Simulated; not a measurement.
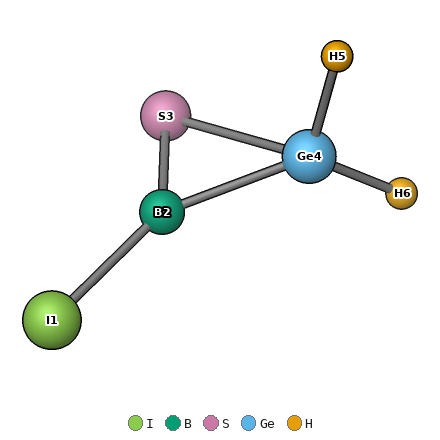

The system is BGeH₂IS (SMILES I[B]1[S][GeH2]1) with the probe H; the picture shows it without the atoms that are moved over the map. The probe is moved over a plane parallel to the molecule's main plane, 3.78 Å above it. Coordinates scanned: (1) x of the probe's H atom; (2) y of the probe's H atom. Nothing is relaxed (molecule and probe rigid). Grid: 13 × 9 points. Points are written as (first, second). Energies: kcal/mol, counted from the lowest grid point. Level of theory: UKS PBE-D4/def2-SVPD.

Range: x of the probe's H atom from −3.78 to 3.78 Å; y of the probe's H atom from −2.52 to 2.52 Å.

Predict the map.

The lowest grid point is at (−0.63 Å, 0.00 Å) [nearest 1 H at 3.32 Å]. It is the only kind of minimum in the scanned range. The highest grid point, (−3.78 Å, −2.52 Å), lies 0.501 kcal/mol above the lowest. Fitted over the points near the minimum, the curvatures are about 0.0026 and 0.0068 eV/Å² along the soft and the stiff direction.

```tsv
y of the probe's H atom ↓, x of the probe's H atom →	−3.78	−3.15	−2.52	−1.89	−1.26	−0.63	0.00	0.63	1.26	1.89	2.52	3.15	3.78
2.52	0.346	0.280	0.266	0.272	0.258	0.238	0.241	0.266	0.299	0.332	0.363	0.397	0.439
1.89	0.286	0.220	0.228	0.254	0.218	0.159	0.140	0.161	0.202	0.245	0.284	0.323	0.370
1.26	0.263	0.197	0.205	0.223	0.168	0.089	0.060	0.082	0.129	0.180	0.225	0.265	0.316
0.63	0.272	0.196	0.169	0.145	0.082	0.023	0.011	0.039	0.091	0.147	0.193	0.233	0.283
0.00	0.300	0.200	0.125	0.065	0.019	0.000	0.004	0.032	0.083	0.139	0.185	0.225	0.276
−0.63	0.342	0.230	0.128	0.061	0.034	0.034	0.039	0.055	0.097	0.152	0.198	0.242	0.297
−1.26	0.393	0.289	0.189	0.121	0.094	0.092	0.093	0.103	0.141	0.192	0.239	0.286	0.343
−1.89	0.448	0.358	0.267	0.200	0.165	0.158	0.163	0.179	0.217	0.264	0.308	0.354	0.406
−2.52	0.501	0.427	0.349	0.287	0.252	0.243	0.253	0.278	0.312	0.354	0.393	0.434	0.476
```

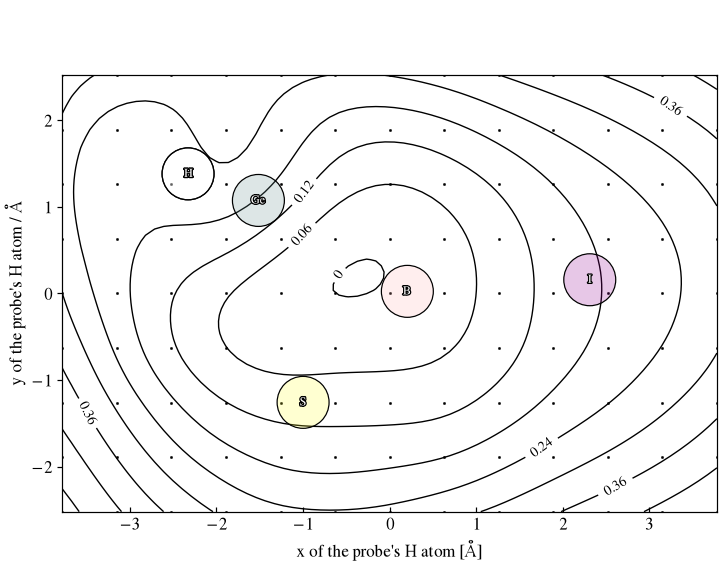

Drawn: contour lines labelled in kcal/mol, dots at the grid points, labelled circles for the molecule's atoms, projected on the plane. Between grid points the surface is interpolated.

Each point was launched as `dft run input.yaml --threads 1 --pin off --max-ram 2560MiB --backend cpu --events-out ev --progress --plain --runs-dir out`. The whole map (117 points run) took 51 min on 1 thread of Arm Neoverse N1, on a shared host.
